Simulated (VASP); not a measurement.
# Interfaces in Hf/AlN/TaC, part 3 of 3

Wanted: work functions of both faces and the states inside the barrier.

VASP 6.6.1; PBE; plane waves and PAW (Hf, N, Al, Ta, C).

So far. Step 2 (Surface relaxation): The run ended after 44 ionic steps, 1.660 eV below its first step, once the forces on the free atoms met EDIFFG = -0.03.

## 3. Potential and states of the slab (continued)

The density of states has structure finer than the step of the table below, so its rows give means over 1 eV, whole bins alone (the curve runs from -12.0 to 7.92 eV). Peaks (eV: height): total -1.0: 10.4, 1.2: 10.1, 3.0: 10.5, 5.7: 11.3; Hf s -4.6: 0.674, -3.5: 0.883, -2.6: 0.687, 6.7: 0.417; Hf p -2.5: 0.402, -1.0: 0.682, 0.7: 0.891, 5.6: 0.309; Hf d 1.3: 5.46, 2.1: 3.51, 3.9: 3.64, 5.7: 5.32; N s 3.5: 0.155, 4.3: 0.191, 5.5: 0.129, 6.4: 0.126.

Means over bins of 0.078 eV. Density of states against energy, zero at the Fermi level; means over each step; 7 of 13 lines; values in states/eV/cell:

```
energy (eV)  total    Hf s     Hf p     Hf d      N s     N p    Al s
        -11   1.08       0        0        0   2.0e-5       0  3.9e-5
        -10  0.606       0        0        0   9.2e-5  6.3e-5  6.9e-5
         -9   1.38       0        0        0   1.8e-6  3.6e-6  2.6e-5
         -8  0.269  7.0e-4  0.00200  0.00799  0.00193  0.0712  0.0299
         -7   2.74  0.0874   0.0175   0.0568   0.0385   0.730   0.305
         -6   4.65   0.276   0.0471   0.0543   0.0780   0.880   0.283
         -5   5.19   0.387    0.101    0.141   0.0460   0.996   0.125
         -4   8.75   0.554    0.170    0.415   0.0302    1.98  0.0811
         -3   8.67   0.661    0.279     1.20   0.0128    2.08  0.0322
         -2   5.98   0.307    0.307     1.78  0.00564   0.542  0.0108
         -1   8.37   0.127    0.596     2.92  0.00988   0.197  0.0129
          0   7.37  0.0929    0.653     2.92   0.0124   0.130  0.0104
          1   8.99  0.0753    0.799     4.51   0.0103   0.131  0.0121
          2   5.55  0.0327    0.210     3.12   0.0123  0.0460  0.0139
          3   7.59  0.0296    0.167     2.39   0.0837   0.168  0.0465
          4   8.71  0.0415    0.178     2.84    0.154   0.335   0.108
          5   8.27  0.0631    0.136     3.39    0.108   0.223   0.193
          6   9.80   0.198    0.250     4.36    0.109   0.266   0.276
          7   7.35   0.316    0.242     1.65   0.0862   0.308   0.286
```

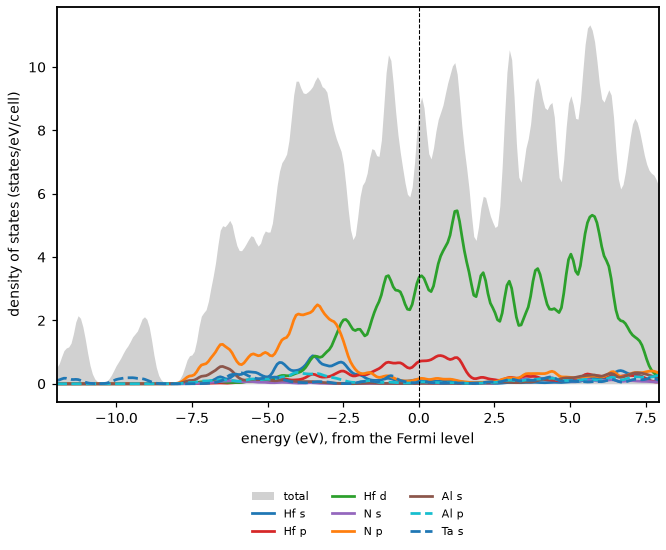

Density of states against energy.

The planar average of the electrostatic potential oscillates, so the rows of the table below give means over windows of 2.56 Å about each position, cut where the curve ends. Its maxima inside the range that stand out by 2 % of the span (Å: eV): 9.5: -1.45, 11.9: -0.499, 14.5: -0.104, 17.2: -0.110, 19.6: 0.302, 22.2: 0.728, 24.8: 0.779, 26.6: -8.83, 27.9: -4.39. Its minima: 8.2: -9.53, 10.6: -9.33, 13.2: -9.32, 15.9: -9.63, 18.3: -16.5, 20.8: -15.6, 23.5: -14.5, 26.3: -9.34, 26.9: -9.81, 29.4: -9.63.

Zero at the Fermi level. The planar average of the electrostatic potential by height; means over each step:

```
height (Å)  planar average of the electrostatic potential (eV)
      1.28                                                5.55
      3.84                                                4.30
      6.40                                                1.70
      8.96                                               -5.73
     11.52                                               -5.06
     14.08                                               -4.78
     16.64                                               -5.85
     19.20                                               -7.85
     21.76                                               -7.22
     24.32                                               -6.02
     26.88                                               -7.71
     29.44                                               -5.12
     32.00                                                6.62
     34.56                                                6.78
     37.12                                                6.78
```

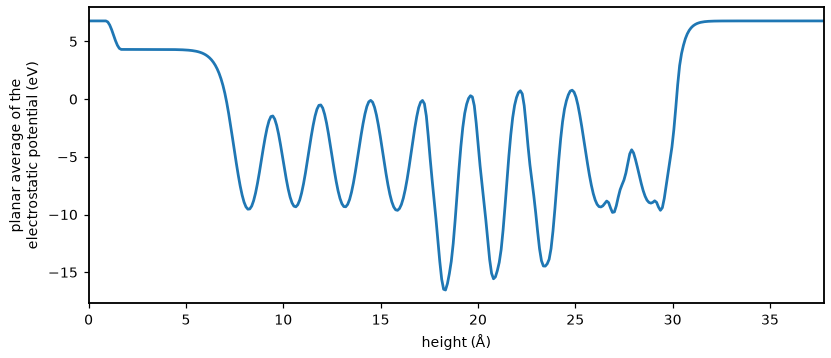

Planar average of the electrostatic potential against height.

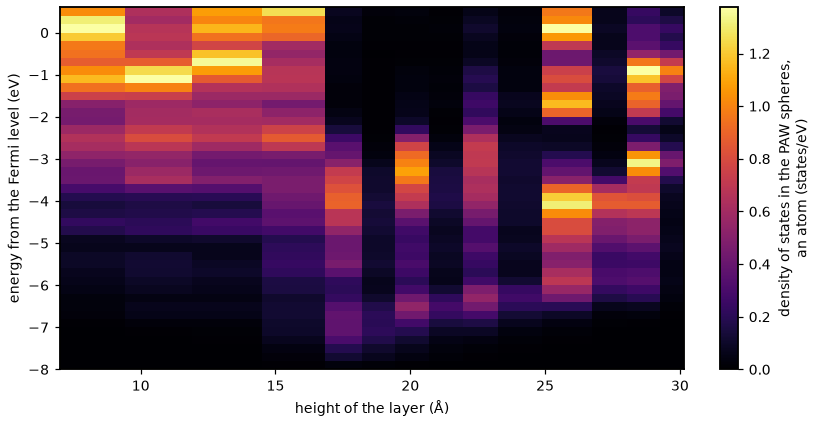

Density of states in the PAW spheres, an atom over height of the layer and energy from the Fermi level.

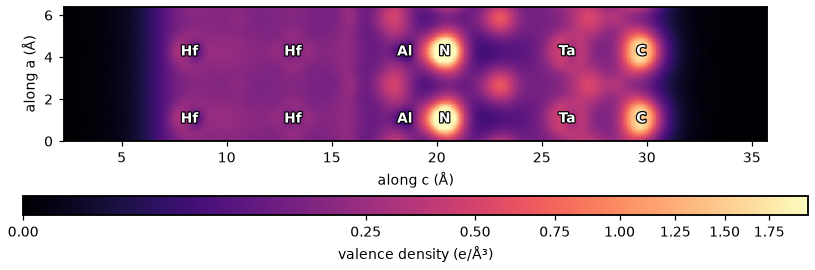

Valence density in the ca plane at fractional y = 0.667, with atoms of Hf and N and Al and Ta and C within 0.2 Å of it. It is the smooth field of the valence electrons, not physical close to the nuclei. The colour scale is stretched toward low values. The far vacuum is left out of the map.

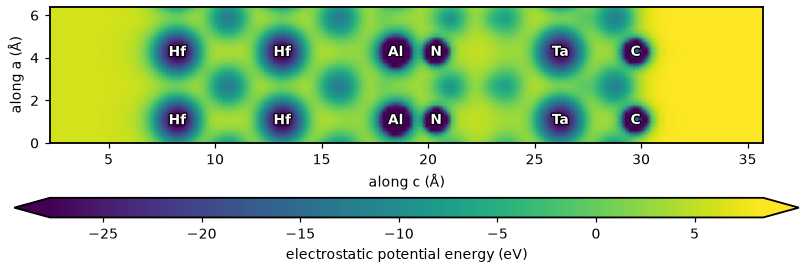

Electrostatic potential energy in the ca plane at fractional y = 0.667, with atoms of Hf and N and Al and Ta and C within 0.2 Å of it. With pseudopotentials it is smooth inside the atoms' cores, unlike the true potential. The far vacuum is left out of the map.

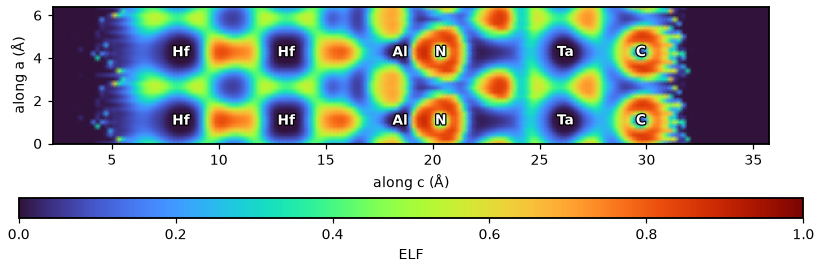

ELF in the ca plane at fractional y = 0.667, with atoms of Hf and N and Al and Ta and C within 0.2 Å of it. It is the smooth field of the valence electrons, not physical close to the nuclei. The far vacuum is left out of the map.

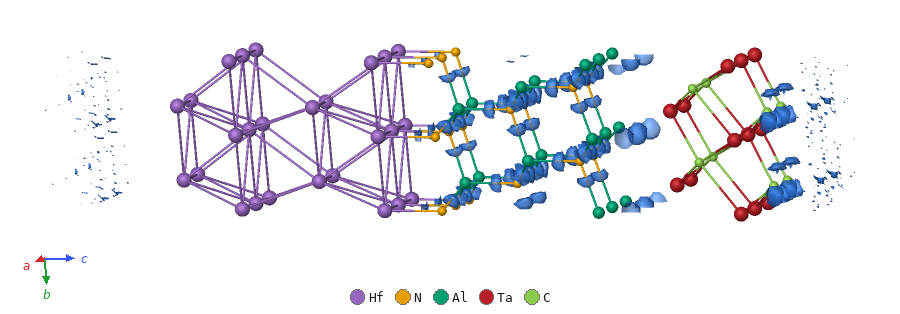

Surface of ELF = 0.85. 2×2×1 cells are drawn. Bonds to atoms that aren't drawn are left out.

The map of layer states is cut here 0.5 eV above the Fermi level, so it leaves out the states above that.

The vacuum level lies 6.78 eV above the Fermi level at the upper face; the two faces differ by 2.47 eV, the step that the slab's dipole of 0.121 e·Å makes.

VASP counts the dipole in electrons times Å, so a positive number points the physical dipole along −c.

The program found no field-free point at its default tolerance, and its printed vacuum level lies off the flat part of the planar average, by 0.00 eV at the upper face; the levels here are read from the flat part.

On this mesh the fine structure of the density of states is sampling noise, and high empty states may be cut by the number of bands.

## 4. Derived quantities

This step: slab, PBE; plane waves and PAW (VASP 6.6.1).

Derived from the runs above.

## 5. Outcome

```yaml
work_function_of_the_clean_slab: 6.78 eV
work_function_of_the_lower_face: 4.31 eV
```

What this shows: The work function is 6.78 eV at the upper face and 4.31 eV at the lower. At the Fermi level the layers hold between 0.011 and 1.2 states/eV an atom; the least lies at a height of 20.4 Å. The atom that ends on top (C) moved inwards by 0.11 Å, counted from the mean of all atoms. Spin-orbit coupling is left out, which matters for the heavy elements here. The cell in the plane was kept as given and was not relaxed here.

Wall times in the study that this comes from, which may hold more runs than are used here (VASP, PBE, Hf4Ta2Al3C2N3, 14 atoms, k-mesh 9×9×1, cutoff 400 eV), all on 4 MPI ranks of Intel Xeon 6975P-C (Granite Rapids), shared host:

| run | wall time |
| --- | --- |
| relaxation of atoms | 3.7 min |
| SCF and DOS | 36 s |

[Lines on the potential files, build, host, timing and source positions are cut from VASP's logs without a mark.]

[Logs are printed without paths, hosts, clocks, repeated set-up lines and the standing remarks that a program may print on its own settings, such as how far it seeks lower states.]

[Hosts, paths, dates, database ids (printed as entryN), source tags and the programs' standing remarks are cut or masked in the printed files.]

[Runs that stopped without an error message from VASP are left out.]

[In band tables of VASP the shares of atoms and orbitals are scaled to a sum of 1 inside the atoms' spheres.]
